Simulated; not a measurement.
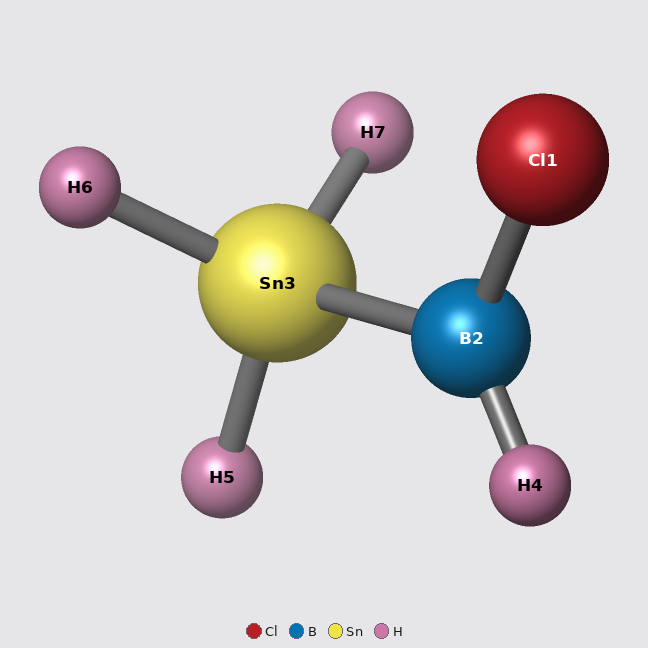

Computed geometry: PBE0-D4/def2-TZVP optimisation. No frequency run is at hand to confirm it as a minimum.

What are the angles Cl1–B2–Sn3, Cl1–B2–H4, Sn3–B2–H4, B2–Sn3–H5, B2–Sn3–H6, H5–Sn3–H6, H6–Sn3–H7?

```csv
angle,degrees
Cl1–B2–Sn3,120.0
Cl1–B2–H4,116.0
Sn3–B2–H4,124.0
B2–Sn3–H5,112.2
B2–Sn3–H6,110.4
H5–Sn3–H6,108.2
H6–Sn3–H7,107.5
```

The PBE0-D4/def2-TZVP relaxation behind this (7 atoms in its input) took 27 s (wall time) on 2 threads of Arm Neoverse V2. The host was shared, so the time is rough. The program was a development build.
